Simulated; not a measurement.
# C16H11NS (SMILES c1ccc2c(c1)sc1ccc(-n3cccc3)cc12) at 4 levels

Wanted: a comparison of 4 runs (HF/3-21G, r2SCAN/3-21G, B3LYP/6-31G*, MP2/3-21G) of C16H11NS. 

The calculation is run with an electronic-structure code.

## Step 1: Starting point

The species is C16H11NS (29 atoms), typed as a singlet with charge 0. SMILES: `c1ccc2c(c1)sc1ccc(-n3cccc3)cc12`. The shape is that of a GFN2-xTB optimisation.

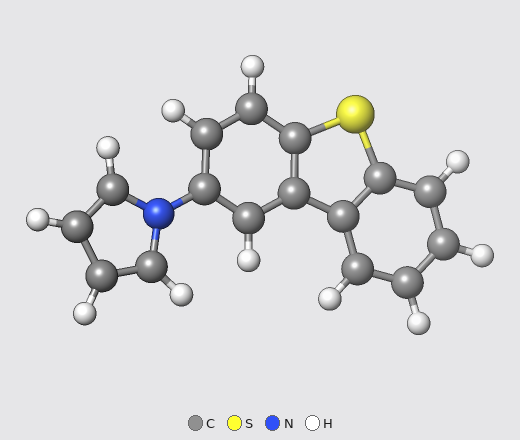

The structure, seen from a chosen angle (carbon grey, sulfur yellow, nitrogen blue, hydrogen white).

## Step 2: Energy and gradient at HF/3-21G (run 1)

Input file job.yaml:

```yaml
crystal:
  periodic: [false, false, false]
  atoms:
    - symbol: C
      position_ang: [-4.893480, 0.759600, -0.000000]
    - symbol: C
      position_ang: [-3.925230, 1.759290, -0.000000]
    - symbol: C
      position_ang: [-2.582830, 1.441090, 0.000000]
    - symbol: C
      position_ang: [-2.191880, 0.105180, 0.000000]
    - symbol: C
      position_ang: [-3.183160, -0.891050, 0.000000]
    - symbol: C
      position_ang: [-4.531320, -0.573390, 0.000000]
    - symbol: S
      position_ang: [-2.515590, -2.509050, 0.000000]
    - symbol: C
      position_ang: [-0.892340, -1.860930, 0.000000]
    - symbol: C
      position_ang: [0.284430, -2.589610, -0.000000]
    - symbol: C
      position_ang: [1.488230, -1.918160, -0.000000]
    - symbol: C
      position_ang: [1.547170, -0.516100, 0.000000]
    - symbol: "N"
      position_ang: [2.781060, 0.142130, 0.000000]
    - symbol: C
      position_ang: [2.973920, 1.499240, 0.000000]
    - symbol: C
      position_ang: [4.310950, 1.761930, -0.000000]
    - symbol: C
      position_ang: [4.977130, 0.517490, -0.000000]
    - symbol: C
      position_ang: [4.017390, -0.449810, 0.000000]
    - symbol: C
      position_ang: [0.356560, 0.203250, 0.000000]
    - symbol: C
      position_ang: [-0.865220, -0.457240, 0.000000]
    - symbol: H
      position_ang: [-5.939200, 1.027690, -0.000000]
    - symbol: H
      position_ang: [-4.230370, 2.794940, -0.000000]
    - symbol: H
      position_ang: [-1.835720, 2.220330, 0.000000]
    - symbol: H
      position_ang: [-5.275290, -1.354770, -0.000000]
    - symbol: H
      position_ang: [0.259460, -3.668010, -0.000000]
    - symbol: H
      position_ang: [2.394230, -2.499990, -0.000000]
    - symbol: H
      position_ang: [2.162270, 2.196490, 0.000000]
    - symbol: H
      position_ang: [4.767280, 2.731980, -0.000000]
    - symbol: H
      position_ang: [6.037360, 0.359060, -0.000000]
    - symbol: H
      position_ang: [4.148460, -1.511720, -0.000000]
    - symbol: H
      position_ang: [0.355720, 1.280110, 0.000000]
basis:
  gaussian: {orbitals: 3-21G.json}
magnetization: {spin_polarized: false}
hamiltonian: {xc: hf}
accuracy: high
output: {forces: true, orbitals: {seedname: orbitals}}
```

The basis set 3-21G is read from a file made from the Basis Set Exchange's data (not shown).

Started as:

```console
$ dft run job.yaml --threads 8 --pin off --max-ram 17400MiB --events-out events.jsonl --progress --plain --runs-dir runs
```

The program printed:

```text
Warning: RAYON_NUM_THREADS=8 ignored (pool sized by the plan → 8); use --threads N
[... 13 lines left out ...]
Total energy: -28805.50927937 eV, -1058.5829409413 hartree
[... 29 lines left out ...]
Dipole moment:    -0.163783     0.136392     0.000000 e Å
```

Run time: 7.5 s. Hardware: 8 threads of Arm Neoverse V1, shared host; peak memory 1.4 GiB.

## Step 3: Energy and gradient at r2SCAN/3-21G (run 2)

Input file run.yaml:

```yaml
crystal:
  periodic: [false, false, false]
  atoms:
    - {symbol: C, position_ang: [-4.893480, 0.759600, -0.000000]}
    - {symbol: C, position_ang: [-3.925230, 1.759290, -0.000000]}
    - {symbol: C, position_ang: [-2.582830, 1.441090, 0.000000]}
    - {symbol: C, position_ang: [-2.191880, 0.105180, 0.000000]}
    - {symbol: C, position_ang: [-3.183160, -0.891050, 0.000000]}
    - {symbol: C, position_ang: [-4.531320, -0.573390, 0.000000]}
    - {symbol: S, position_ang: [-2.515590, -2.509050, 0.000000]}
    - {symbol: C, position_ang: [-0.892340, -1.860930, 0.000000]}
    - {symbol: C, position_ang: [0.284430, -2.589610, -0.000000]}
    - {symbol: C, position_ang: [1.488230, -1.918160, -0.000000]}
    - {symbol: C, position_ang: [1.547170, -0.516100, 0.000000]}
    - {symbol: "N", position_ang: [2.781060, 0.142130, 0.000000]}
    - {symbol: C, position_ang: [2.973920, 1.499240, 0.000000]}
    - {symbol: C, position_ang: [4.310950, 1.761930, -0.000000]}
    - {symbol: C, position_ang: [4.977130, 0.517490, -0.000000]}
    - {symbol: C, position_ang: [4.017390, -0.449810, 0.000000]}
    - {symbol: C, position_ang: [0.356560, 0.203250, 0.000000]}
    - {symbol: C, position_ang: [-0.865220, -0.457240, 0.000000]}
    - {symbol: H, position_ang: [-5.939200, 1.027690, -0.000000]}
    - {symbol: H, position_ang: [-4.230370, 2.794940, -0.000000]}
    - {symbol: H, position_ang: [-1.835720, 2.220330, 0.000000]}
    - {symbol: H, position_ang: [-5.275290, -1.354770, -0.000000]}
    - {symbol: H, position_ang: [0.259460, -3.668010, -0.000000]}
    - {symbol: H, position_ang: [2.394230, -2.499990, -0.000000]}
    - {symbol: H, position_ang: [2.162270, 2.196490, 0.000000]}
    - {symbol: H, position_ang: [4.767280, 2.731980, -0.000000]}
    - {symbol: H, position_ang: [6.037360, 0.359060, -0.000000]}
    - {symbol: H, position_ang: [4.148460, -1.511720, -0.000000]}
    - {symbol: H, position_ang: [0.355720, 1.280110, 0.000000]}
basis:
  gaussian: {orbitals: 3-21G.json}
accuracy: high
hamiltonian: {xc: {name: r2SCAN}}
output: {forces: true, orbitals: {seedname: orbitals}}
```

The basis set 3-21G is read from a file made from the Basis Set Exchange's data (not shown).

Started as:

```console
$ dft run run.yaml --threads 8 --pin off --max-ram 17400MiB --events-out events.jsonl --progress --plain --runs-dir runs
```

The program printed:

```text
Warning: RAYON_NUM_THREADS=8 ignored (pool sized by the plan → 8); use --threads N
[... 16 lines left out ...]
Total energy: -28930.69709152 eV, -1063.1835081826 hartree
[... 29 lines left out ...]
Dipole moment:    -0.173322     0.072119     0.000000 e Å
```

Wall time 20 s (8 threads of Arm Neoverse V1, shared host); peak memory 1.2 GiB.

Run 3 isn't shown in full; the table further down has it.

## Step 4: Energy and gradient at MP2/3-21G (run 4)

Input file input.yaml:

```yaml
crystal:
  periodic: [false, false, false]
  atoms:
    - {symbol: C, position_ang: [-4.893480, 0.759600, -0.000000]}
    - {symbol: C, position_ang: [-3.925230, 1.759290, -0.000000]}
    - {symbol: C, position_ang: [-2.582830, 1.441090, 0.000000]}
    - {symbol: C, position_ang: [-2.191880, 0.105180, 0.000000]}
    - {symbol: C, position_ang: [-3.183160, -0.891050, 0.000000]}
    - {symbol: C, position_ang: [-4.531320, -0.573390, 0.000000]}
    - {symbol: S, position_ang: [-2.515590, -2.509050, 0.000000]}
    - {symbol: C, position_ang: [-0.892340, -1.860930, 0.000000]}
    - {symbol: C, position_ang: [0.284430, -2.589610, -0.000000]}
    - {symbol: C, position_ang: [1.488230, -1.918160, -0.000000]}
    - {symbol: C, position_ang: [1.547170, -0.516100, 0.000000]}
    - {symbol: N, position_ang: [2.781060, 0.142130, 0.000000]}
    - {symbol: C, position_ang: [2.973920, 1.499240, 0.000000]}
    - {symbol: C, position_ang: [4.310950, 1.761930, -0.000000]}
    - {symbol: C, position_ang: [4.977130, 0.517490, -0.000000]}
    - {symbol: C, position_ang: [4.017390, -0.449810, 0.000000]}
    - {symbol: C, position_ang: [0.356560, 0.203250, 0.000000]}
    - {symbol: C, position_ang: [-0.865220, -0.457240, 0.000000]}
    - {symbol: H, position_ang: [-5.939200, 1.027690, -0.000000]}
    - {symbol: H, position_ang: [-4.230370, 2.794940, -0.000000]}
    - {symbol: H, position_ang: [-1.835720, 2.220330, 0.000000]}
    - {symbol: H, position_ang: [-5.275290, -1.354770, -0.000000]}
    - {symbol: H, position_ang: [0.259460, -3.668010, -0.000000]}
    - {symbol: H, position_ang: [2.394230, -2.499990, -0.000000]}
    - {symbol: H, position_ang: [2.162270, 2.196490, 0.000000]}
    - {symbol: H, position_ang: [4.767280, 2.731980, -0.000000]}
    - {symbol: H, position_ang: [6.037360, 0.359060, -0.000000]}
    - {symbol: H, position_ang: [4.148460, -1.511720, -0.000000]}
    - {symbol: H, position_ang: [0.355720, 1.280110, 0.000000]}
basis:
  gaussian:
    orbitals: 3-21G.json
correlation:
  method: mp2
  frozen_orbitals: {C: 1, H: 0, "N": 1, S: 5}
accuracy: high
output: {forces: true, orbitals: {seedname: orbitals}}
```

The basis set 3-21G is read from a file made from the Basis Set Exchange's data (not shown).

Started as:

```console
$ dft run input.yaml --threads 8 --pin off --max-ram 17400MiB --events-out events.jsonl --progress --plain --runs-dir runs
```

The program printed:

```text
Warning: RAYON_NUM_THREADS=8 ignored (pool sized by the plan → 8); use --threads N
[... 11 lines left out ...]
22 core orbitals not correlated: weight in the atoms' cores, before any rotation towards them, 1.000 or more for the frozen orbitals, at most 0.000 for the correlated occupied ones
[... 3 lines left out ...]
Total energy: -28847.60394128 eV, -1060.1298912339 hartree
[... 29 lines left out ...]
Dipole moment:    -0.217895     0.052420    -0.000000 e Å
```

It took 29 s on 8 threads of Arm Neoverse V1, shared host; peak memory 1.8 GiB.

## Step 5: The series

| run | level | frozen core orbitals | energy (Eh) | dipole moment (D) | HOMO energy (eV) | LUMO energy (eV) | wall time |
| --- | --- | --- | --- | --- | --- | --- | --- |
| 1 | HF/3-21G | – | -1058.582941 | 1.02 | -7.79 | 2.31 | 7.5 s |
| 2 | r2SCAN/3-21G | – | -1063.183508 | 0.90 | -5.24 | -1.74 | 20 s |
| 3 | B3LYP/6-31G* (spherical functions) | – | -1069.253270 | 0.83 | -5.53 | -1.06 | 33 s |
| 4 | MP2/3-21G | 22 | -1060.129891 | 1.08 | -7.79 | 2.31 | 29 s |

## Step 6: Results

| quantity | value |
| --- | --- |
| run 4: total energy | -1060.12989 Eh |
| run 4: dipole moment (correlated density) | 1.08 D |
| run 4: HOMO energy (Hartree–Fock orbitals) | -7.79 eV |
| run 4: LUMO energy (Hartree–Fock orbitals) | 2.31 eV |
| run 4: HOMO–LUMO gap (Hartree–Fock orbitals) | 10.10 eV |
| run 4: correlation energy (22 core orbitals frozen) | -1547.0 mEh |
| run 4: largest force on an atom | 2.906 eV/Å |

**Reading.** The dipole moment runs from 0.83 D (B3LYP/6-31G*) to 1.08 D (MP2/3-21G). Basis or surroundings differ between these two runs. Among the runs that give it from their own density at one geometry, the HOMO–LUMO gap runs from 3.50 eV (r2SCAN/3-21G) to 10.10 eV (HF/3-21G). Exact exchange widens orbital gaps. Totals of different functionals can't be ranked against each other. All runs together took 90 s, the longest 33 s.
